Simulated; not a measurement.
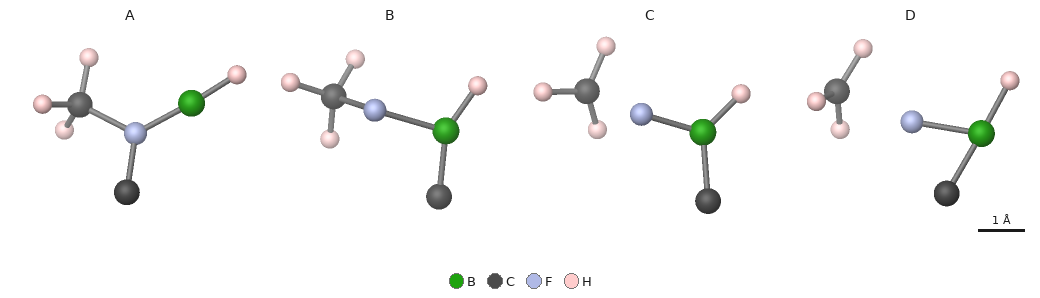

4 geometries from one relaxation of C2H4BF, in shuffled order. The picture is a ball-and-stick view, seen at a tilt.



Computed with RKS PBE-D4/def2-SVP. (force threshold 0.03 eV/Å; at most 250 steps)

Put them in the order of the run, from the start to the converged end.

A, D, C, B. They are steps 0, 6, 12, 31, at +10.687 eV, +1.341 eV, +0.321 eV relative to the last. After 28 accepted moves (31 points after the start) the energy has fallen by 10.687 eV. The largest force component goes from 6.6 to 0.018 eV/Å. The line search rejected the trial steps at points 16, 26, 30 of the run, counted from 0. A C atom moves most after the best rigid fit: 1.24 Å. Largest moves by element: C 1.24 Å, F 0.89 Å, B 0.62 Å, H 0.58 Å. Near-neighbour distances that change, for instance: C–F 1.357 → 2.446 Å, B–C 2.419 → 1.466 Å, B–F 1.398 → 1.672 Å, B–H 1.173 → 1.207 Å. New bonds form: B–C (2.42 → 1.47 Å). Bonds break: C–F (1.36 → 2.45 Å). Bond angles that change, for instance: F–B–H 175.9° → 108.2°, B–F–C 123.7° → 115.8°, F–C–H 110.7° → 104.8°. Among other motions, groups turn about C–F by about 60°.

Cost: the run behind this (8 atoms in its input) took 45 s (wall time) on 2 threads of Arm Neoverse V1. The command was `dft run in.yaml --threads 2 --pin off --events-out ev --progress --plain --max-ram 4352MiB`. The host was shared, and the program was a development build.
